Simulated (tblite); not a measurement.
**Molecular dynamics of C6H12 (part 1 of 2)**

- system: C6H12 (trans-2-hexene)
- method: GFN2-xTB Langevin dynamics, gas phase (tblite 0.8.0)

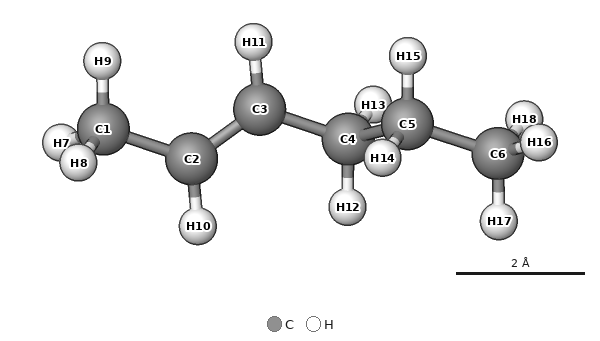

*The structure as given in the input (ball-and-stick view, seen at a tilt; atoms are numbered from 1 in the order of the input).*

Summary:

| quantity | value |
| --- | --- |
| outcome | finished |
| mean temperature over the second half | 135 K |
| trajectory | 25 frames kept, 8100 fs |
| hardware | 1 CPU thread, shared host |
| wall time | 27 s |
| peak memory | 0.45 GiB |

Input:
```
{"job": {"dt": 1.5, "steps": 5000, "equilibration": 400, "friction": 0.005, "h_mass": 4.0, "temperature": 150, "xc": "GFN2-xTB", "basis": "xTB", "kind": "md"}, "charge": 0, "multiplicity": 1}
C     -3.238169     0.151415     0.179071
C     -1.818968     0.580341     0.005200
C     -0.783608     0.029485     0.615417
C      0.639499     0.449998     0.431153
C      1.484989    -0.686709    -0.151897
C      2.939194    -0.271989    -0.336085
H     -3.839960     0.978451     0.555886
H     -3.660456    -0.152778    -0.778745
H     -3.311316    -0.680885     0.874853
H     -1.665380     1.409833    -0.674109
H     -0.937126    -0.801489     1.292977
H      0.687316     1.316810    -0.231274
H      1.059806     0.739845     1.399131
H      1.063936    -0.984629    -1.114851
H      1.433764    -1.551177     0.514125
H      3.520592    -1.090125    -0.755412
H      3.010636     0.579807    -1.009285
H      3.380213     0.009064     0.618197
```

The first line tells a small driver script what to run in tblite; the rest is the geometry in Å.

Command:
```bash
OMP_NUM_THREADS=1 python <driver script> task.json out
```

Log:
```
t/fs     T/K   E - E0/eV
     0.0    109.2     0.0000
   337.5    132.5     0.2277
   675.0    189.3     0.3240
  1012.5    132.2     0.3885
  1350.0    215.1     0.2824
  1687.5    131.8     0.3444
  2025.0    132.2     0.3785
  2362.5    188.8     0.2226
  2700.0    112.3     0.2617
  3037.5    118.8     0.2810
  3375.0    183.3     0.2771
  3712.5    158.8     0.2974
  4050.0    168.5     0.2976
  4387.5    168.7     0.2364
  4725.0    136.1     0.3053
  5062.5    117.5     0.3750
  5400.0     79.3     0.2903
  5737.5    107.0     0.2114
  6075.0    114.7     0.2999
  6412.5    209.9     0.3022
  6750.0    134.5     0.2979
  7087.5    157.2     0.4018
  7425.0    132.9     0.3540
  7762.5    111.4     0.2791
  8100.0    122.3     0.2964
```

Trajectory as extended XYZ (Å, eV, eV/Å), 25 frames, from step=0 to step=5400:
```
18
Properties=species:S:1:pos:R:3:forces:R:3 step=0 time_fs=0.0 energy=-515.41019 temperature=109.2
C    -3.2382    0.1514    0.1791   -0.0030  -0.0010   0.0010
C    -1.8190    0.5803    0.0052    0.0000   0.0010   0.0010
C    -0.7836    0.0295    0.6154   -0.0010  -0.0010  -0.0010
C     0.6395    0.4500    0.4312    0.0010   0.0000  -0.0010
C     1.4850   -0.6867   -0.1519    0.0010   0.0000   0.0000
C     2.9392   -0.2720   -0.3361   -0.0010   0.0000   0.0000
H    -3.8400    0.9785    0.5559    0.0010   0.0000   0.0000
H    -3.6605   -0.1528   -0.7787    0.0010   0.0010   0.0020
H    -3.3113   -0.6809    0.8749   -0.0010   0.0000  -0.0010
H    -1.6654    1.4098   -0.6741    0.0000   0.0000  -0.0020
H    -0.9371   -0.8015    1.2930    0.0000  -0.0010   0.0010
H     0.6873    1.3168   -0.2313    0.0010  -0.0010   0.0000
H     1.0598    0.7398    1.3991    0.0000   0.0000   0.0000
H     1.0639   -0.9846   -1.1149    0.0010   0.0010   0.0000
H     1.4338   -1.5512    0.5141    0.0010   0.0010  -0.0020
H     3.5206   -1.0901   -0.7554   -0.0010   0.0010   0.0020
H     3.0106    0.5798   -1.0093    0.0000  -0.0020   0.0010
H     3.3802    0.0091    0.6182   -0.0010   0.0000  -0.0010
18
Properties=species:S:1:pos:R:3:forces:R:3 step=225 time_fs=337.5 energy=-515.18252 temperature=132.5
C    -3.0745   -0.5878    0.2470   -0.9980   0.2300   0.1000
C    -1.7552    0.0129   -0.0630    0.6590  -0.8770   1.0370
C    -0.6321   -0.3393    0.5539    0.3660   0.8300  -0.1170
C     0.7587    0.1850    0.3044   -0.0300  -0.0650   0.4110
C     1.7526   -0.9768    0.1823   -0.6010  -0.0200  -0.8350
C     3.0113   -0.4746   -0.5239    0.2380  -0.7200  -0.5350
H    -3.8546    0.1756    0.5042    0.8060  -0.4530   0.0990
H    -3.4682   -1.0451   -0.6540   -0.0390  -0.2960  -0.2300
H    -3.0212   -1.3552    1.0275    0.0060   0.3670  -0.1280
H    -1.7310    0.6830   -0.8705    0.0150   0.8650  -0.7920
H    -0.6257   -1.0492    1.3446   -0.3490  -0.5050   0.5450
H     0.7755    0.7889   -0.5909   -0.0220   0.1730  -0.3140
H     1.1642    0.7974    1.1292   -0.6310   0.0520  -0.1220
H     1.2401   -1.7675   -0.4139    0.6070   0.3280   0.1730
H     1.9396   -1.3934    1.1699    0.2580   0.0170  -0.0200
H     3.6971   -1.3166   -0.6868   -0.1300   0.1490  -0.0450
H     2.7541   -0.0614   -1.5234    0.1660  -0.1860   0.7320
H     3.5737    0.2605    0.0476   -0.3230   0.1120   0.0410
18
Properties=species:S:1:pos:R:3:forces:R:3 step=450 time_fs=675.0 energy=-515.08617 temperature=189.3
C    -3.0774   -0.9941    1.4274   -0.1820  -0.4170  -0.3690
C    -1.8974   -0.4446    0.7025   -0.5920  -0.1380  -0.1410
C    -0.6895   -0.4563    1.1959    1.8460   0.5140   1.1800
C     0.5833   -0.0049    0.4776   -0.3180   0.5740   1.0880
C     1.5895   -1.1365    0.2901   -0.1380  -0.1080   2.0470
C     2.9216   -0.7214   -0.2410    0.3410   1.8880  -0.2890
H    -3.9484   -0.3434    1.3084    0.1480  -0.1830   0.2200
H    -3.2993   -1.9672    0.9614   -0.2180   0.2610   0.0640
H    -2.8529   -1.2125    2.4695   -0.0870   0.3220  -0.0010
H    -2.0696   -0.1150   -0.3045   -0.0980  -0.0450  -0.3540
H    -0.5714   -0.6621    2.2843    0.0990  -0.2160  -0.9240
H     0.2685    0.4088   -0.4757    0.2700   0.2670  -0.1020
H     1.0897    0.7720    1.1396   -0.6470  -0.5900  -0.9450
H     1.1805   -1.8983   -0.3028   -0.6870  -1.0290  -1.0500
H     1.7026   -1.5800    1.3010    0.1980   0.0490  -0.2880
H     3.6362   -1.4932   -0.4055    0.3560  -0.8030   0.4740
H     2.7810   -0.3092   -1.2393   -0.0760   0.3840  -0.0790
H     3.3617    0.0850    0.4008   -0.2170  -0.7300  -0.5310
18
Properties=species:S:1:pos:R:3:forces:R:3 step=675 time_fs=1012.5 energy=-515.02172 temperature=132.2
C    -2.8230   -1.0900    1.1609   -0.7190  -0.2600   0.7910
C    -1.5724   -0.4376    0.6657   -0.7580  -0.9150   0.2170
C    -0.3645   -0.7024    1.1038    1.4300  -0.2750  -0.7240
C     0.8627   -0.1113    0.4184    0.8220   0.6790   1.1870
C     1.8149   -1.1466   -0.1955   -0.6120  -0.6240   0.6000
C     3.0063   -0.5502   -0.8785    0.2670  -0.1570  -1.2920
H    -3.4396   -0.3320    1.7160    0.2650  -0.6130  -0.7280
H    -3.4755   -1.6285    0.3920    1.0570   0.9950   0.8340
H    -2.5181   -1.8265    1.9260   -0.2940   0.1040  -0.3770
H    -1.6628    0.2620   -0.1095   -0.3490   0.8840  -0.8910
H    -0.1732   -1.4775    1.8452    0.0000   0.3460  -0.0700
H     0.6342    0.5985   -0.3759   -0.5210  -0.0150   0.0670
H     1.4637    0.4993    1.1805   -0.6520  -0.7770  -0.6990
H     1.2951   -1.7462   -0.9609   -0.1420   0.0510   0.4910
H     2.1882   -1.8086    0.6079   -0.3130   0.0410  -0.3320
H     3.5625   -1.3740   -1.3143    0.2450  -0.2210  -0.1220
H     2.7175    0.0703   -1.7535    0.2000   0.0560   0.8590
H     3.6846   -0.0788   -0.1964    0.0740   0.6990   0.1880
18
Properties=species:S:1:pos:R:3:forces:R:3 step=900 time_fs=1350.0 energy=-515.12777 temperature=215.1
C    -2.7708   -0.5418    0.8939    0.0630   0.2330  -0.5490
C    -1.4106   -0.2317    0.3063   -1.1630   0.0360  -0.6500
C    -0.2580   -0.4903    0.8684    1.1620   0.8230  -0.5270
C     1.0457    0.0067    0.2838   -0.2080  -1.1030   0.5300
C     1.8798   -1.1939   -0.1926    0.6200   0.3640  -1.2090
C     3.3589   -0.7705   -0.3837   -0.5810   0.4870  -0.4720
H    -3.0695    0.3099    1.5097   -0.0630  -0.0120  -0.0500
H    -3.5230   -0.6365    0.0780    0.5110  -0.2070   0.7090
H    -2.7437   -1.4152    1.5538   -0.0600   0.1210  -0.3920
H    -1.4064    0.2571   -0.6893   -0.1450  -0.2120   0.7730
H    -0.0969   -0.9600    1.7973   -0.3950  -0.5840   0.8930
H     0.7980    0.6667   -0.5285    0.3880   0.4700  -0.1940
H     1.6171    0.4676    1.1069   -0.2450   0.2630  -0.5080
H     1.4834   -1.6049   -1.1688    0.3160   0.4060   1.0260
H     1.8322   -1.9616    0.5608   -0.0260  -0.4200   0.1800
H     3.9869   -1.5573   -0.7708   -0.0680  -0.3370  -0.2120
H     3.4166    0.0894   -1.0781   -0.0610  -0.4560   0.2920
H     3.8015   -0.4592    0.5493   -0.0450   0.1290   0.3610
18
Properties=species:S:1:pos:R:3:forces:R:3 step=1125 time_fs=1687.5 energy=-515.06575 temperature=131.8
C    -2.5059    0.0445    0.3626   -0.5120   0.0450  -0.3200
C    -1.0384    0.2821    0.1675   -1.2170   0.7070  -0.1850
C    -0.1019   -0.2306    0.9209    0.9560  -0.7180  -0.3260
C     1.3746   -0.0438    0.6863   -0.8440   0.6660   0.4980
C     2.0417   -1.3778    0.4236   -0.8750  -0.6840   1.3870
C     3.4776   -1.1904    0.0926    0.9560  -0.4850  -1.1040
H    -3.1166    0.9262    0.5396    0.4060   0.6460  -0.2130
H    -2.9954   -0.4278   -0.5074    0.4940  -0.0900   0.3110
H    -2.6832   -0.5230    1.2558    0.0950  -0.7830   0.2320
H    -0.7682    1.0130   -0.5696   -0.0340   0.2440  -0.3380
H    -0.3451   -1.0292    1.5899   -0.1050  -0.1060   0.5960
H     1.5375    0.7162   -0.0670    0.0020  -0.1400  -0.6770
H     1.7942    0.4198    1.5812    0.1870  -0.2390   0.3190
H     1.5441   -1.9569   -0.3635   -0.0700   0.2430   0.1430
H     1.9064   -1.9484    1.4108    0.3880   0.3570  -1.3070
H     3.9753   -2.1682   -0.0243    0.0160   0.5080   0.2980
H     3.6216   -0.6560   -0.8501   -0.3310  -0.1830  -0.2240
H     3.9630   -0.5493    0.7907    0.4880   0.0110   0.9090
18
Properties=species:S:1:pos:R:3:forces:R:3 step=1350 time_fs=2025.0 energy=-515.03168 temperature=132.2
C    -2.4051    0.5000   -0.0271    1.2380  -1.1450   0.8190
C    -0.9100    0.7701    0.2207   -1.5100   1.0240  -0.5140
C    -0.1015    0.0117    0.9320    0.2470  -0.3420  -0.0800
C     1.3825    0.2689    1.0645   -0.0850   0.0720  -0.3960
C     2.1400   -0.9862    0.5982    0.0210   0.7500  -0.0540
C     3.6556   -1.0158    0.7941   -1.4450   0.4980  -1.0260
H    -3.0919    1.2564    0.3442    0.3240   0.0810   0.0150
H    -2.6229    0.2978   -1.0718    0.1830   0.2420  -0.0960
H    -2.5540   -0.4462    0.5142   -0.5540   0.2680  -0.1290
H    -0.5908    1.7339   -0.1878    0.2180  -0.4470   0.0140
H    -0.4708   -0.9181    1.4083    0.2870   0.6260  -0.3740
H     1.6974    1.1793    0.5154   -0.2540  -0.4930   0.2460
H     1.5893    0.3933    2.1138    0.2450   0.2900   0.5260
H     1.8989   -1.1650   -0.4460   -0.0430  -0.1850  -0.0740
H     1.7586   -1.7469    1.2268   -0.5810  -1.2140   0.2950
H     3.9855   -1.9648    0.4704    0.5480  -1.0450   0.0190
H     4.0869   -0.2969    0.1527    0.6800   0.9320  -0.6290
H     3.8984   -0.7926    1.7849    0.4810   0.0890   1.4390
18
Properties=species:S:1:pos:R:3:forces:R:3 step=1575 time_fs=2362.5 energy=-515.18757 temperature=188.8
C    -2.3380    1.2036   -0.3757   -0.9810   1.0340  -1.3300
C    -1.0023    1.2623    0.1993    0.8770   0.3490   0.4450
C    -0.4494    0.2574    0.8567    0.0390   0.2480  -0.4020
C     0.9019    0.3036    1.4663    0.7730   0.3150  -0.0770
C     1.8677   -0.7088    0.7922   -1.2650   0.4930  -0.7620
C     3.2091   -0.8550    1.4376    0.3810  -0.0550   0.4630
H    -2.9937    1.9661    0.1032    0.2480  -0.6260  -0.2700
H    -2.3211    1.4568   -1.4741    0.0110  -0.1760   0.9160
H    -2.7294    0.2105   -0.2765   -0.4860  -0.3100   0.1100
H    -0.4928    2.2147    0.1163    0.0610   0.0060   0.0460
H    -0.9956   -0.6640    0.8548   -0.0080  -0.4860   0.3250
H     1.2868    1.3248    1.3618    0.1140  -0.0770  -0.1320
H     0.8458    0.1416    2.5415   -0.0240  -0.4080   0.1260
H     1.9838   -0.4279   -0.2634    0.0510   0.2400   0.1320
H     1.3112   -1.6359    0.7485    0.1130  -0.5920   0.2280
H     3.8642   -1.5130    0.8277   -0.4810   0.1680   0.7530
H     3.6992    0.1157    1.4897    0.0460   0.0420   0.0240
H     3.0402   -1.1947    2.4771    0.5330  -0.1640  -0.5970
18
Properties=species:S:1:pos:R:3:forces:R:3 step=1800 time_fs=2700.0 energy=-515.14849 temperature=112.3
C    -2.2758    1.9701   -0.2632    0.3040  -0.3060   0.0250
C    -0.8845    1.7415    0.1943    1.1180  -0.5020   0.2170
C    -0.3887    0.5972    0.6692   -1.1670   0.0060  -0.3600
C     0.9451    0.3932    1.2720    0.4430   0.3600   0.9130
C     1.6079   -0.8448    0.7130    1.1300   0.1320  -0.2910
C     2.9563   -1.1894    1.3641   -0.1940   0.7840   1.4350
H    -2.7417    2.6088    0.4770   -0.4930  -0.1640   0.1620
H    -2.2399    2.5407   -1.1698   -0.1780   0.1730  -0.6510
H    -2.7878    1.0174   -0.4273   -0.1200   0.4000   0.2130
H    -0.2242    2.6135    0.1028   -0.2510  -0.3020   0.2980
H    -1.0130   -0.3245    0.6703    0.2670   0.8200   0.0640
H     1.5819    1.2961    1.1571   -0.3030  -0.5150   0.0520
H     0.8048    0.1971    2.3588    0.0490   0.3470  -0.3460
H     1.7958   -0.6864   -0.3241    0.1210   0.2280  -1.0760
H     0.9100   -1.6594    0.7625   -0.1630  -0.6100   0.3080
H     3.5391   -1.9317    0.8368   -0.2220  -0.1640  -0.1050
H     3.6225   -0.2961    1.5116   -0.7730  -0.6250  -0.3850
H     2.7144   -1.5398    2.3883    0.4320  -0.0640  -0.4760
18
Properties=species:S:1:pos:R:3:forces:R:3 step=2025 time_fs=3037.5 energy=-515.12915 temperature=118.8
C    -1.8162    1.7374   -0.7196    1.0730   0.3350  -1.9120
C    -0.4548    1.3751   -0.2449    0.4540  -1.0820   0.3800
C    -0.2617    0.3200    0.5578    1.0860   1.1830  -0.2570
C     1.0771   -0.0319    1.1580    0.6210  -1.2830  -1.0270
C     1.4465   -1.5260    0.8939   -1.1730  -0.4220  -0.2900
C     2.7107   -1.9699    1.6119    0.0100   0.6190  -0.6050
H    -1.9044    2.8098   -0.7045   -0.4520   0.3630   0.3990
H    -1.9738    1.4783   -1.7933    0.3240  -0.0190   0.4650
H    -2.5330    1.1942   -0.1850   -1.0980  -0.2840   0.8850
H     0.4094    1.9529   -0.5942   -0.5150  -0.1610   0.1730
H    -1.0836   -0.2799    0.8984   -0.1730  -0.1110   0.0500
H     1.9525    0.5324    0.7795   -0.7920   0.1970   0.0440
H     1.0417    0.0673    2.2214   -0.1290   0.3070   0.7850
H     1.5638   -1.7036   -0.1824    0.0370   0.2410   0.0700
H     0.5897   -2.1820    1.1878    0.4900   0.4690   0.0330
H     2.9465   -3.0130    1.3602   -0.0360   0.4580   0.3880
H     3.5077   -1.3044    1.2568    0.1130  -0.3940   0.1500
H     2.5809   -1.7800    2.6678    0.1620  -0.4150   0.2690
18
Properties=species:S:1:pos:R:3:forces:R:3 step=2250 time_fs=3375.0 energy=-515.13308 temperature=183.3
C    -1.6186    1.5182   -1.0170    1.2310  -2.4710   0.5710
C    -0.3298    1.0982   -0.2781   -0.2020   1.5790  -0.3610
C    -0.1398   -0.0438    0.3608   -0.6370   0.8130  -0.8950
C     1.0492   -0.4123    1.1354    0.6820  -0.9930  -0.6930
C     1.5359   -1.8113    0.6945   -0.3780  -0.5550   1.1630
C     2.5722   -2.4213    1.6379    0.1640   0.0510   0.7310
H    -1.9808    2.4107   -0.5850   -0.5040   0.7540   0.2400
H    -1.3665    1.6299   -2.0536   -0.0200   0.3630  -0.4880
H    -2.3364    0.6715   -0.9464    0.2180   0.7710   0.0650
H     0.4241    1.9335   -0.2733   -0.6220  -1.0150   0.1540
H    -0.9093   -0.7826    0.2395   -0.2290  -0.3440   0.2730
H     1.8235    0.3203    1.0077    0.4640   0.3850  -0.0680
H     0.8016   -0.4650    2.1696   -0.2490  -0.0450   0.9760
H     1.9713   -1.8029   -0.2820   -0.0870   0.1300  -0.7270
H     0.6576   -2.4810    0.7361    0.2590   0.2300  -0.3490
H     2.7529   -3.4896    1.4539   -0.3020   0.3390  -0.0550
H     3.5367   -1.9304    1.5165   -0.0380   0.1320   0.1210
H     2.2474   -2.3042    2.6953    0.2480  -0.1240  -0.6560
18
Properties=species:S:1:pos:R:3:forces:R:3 step=2475 time_fs=3712.5 energy=-515.11281 temperature=158.8
C    -1.1386    1.1349   -0.7286   -0.5570  -0.1820   0.0170
C    -0.0243    0.7586    0.1775   -0.6900  -1.0600   0.1040
C     0.3313   -0.5011    0.3962    0.0980  -0.2890  -0.4280
C     1.4251   -0.9920    1.3060   -0.7980   1.0760   0.4820
C     2.0405   -2.3101    0.8852    0.9630   1.1960  -1.4630
C     3.2349   -2.5556    1.7577    0.8150  -0.4450  -0.1890
H    -2.0045    1.6229   -0.2766    0.3870   0.2550   0.4480
H    -0.7774    1.7652   -1.5096    0.2660   0.6040  -0.5370
H    -1.5616    0.2648   -1.1855   -0.0720  -0.7340  -0.4020
H     0.3941    1.5525    0.7246    0.6680   0.7860   0.5010
H    -0.1659   -1.3059   -0.1562    0.0700   0.3270   0.1540
H     2.1744   -0.1824    1.4375   -0.2050  -0.5510  -0.1780
H     0.9491   -1.1205    2.3047    0.3090  -0.0690  -0.3180
H     2.4692   -2.2313   -0.1707   -0.9250  -0.1160   0.9590
H     1.3081   -3.0957    0.9341   -0.1730  -0.3480  -0.0160
H     3.6026   -3.5438    1.5417    0.3470  -0.4910   0.0580
H     4.0578   -1.8580    1.5375   -0.4520  -0.1010   0.2000
H     2.9766   -2.5170    2.7951   -0.0520   0.1420   0.6060
```

Hardware: one thread of Arm Neoverse V1. The machine was shared with other jobs.
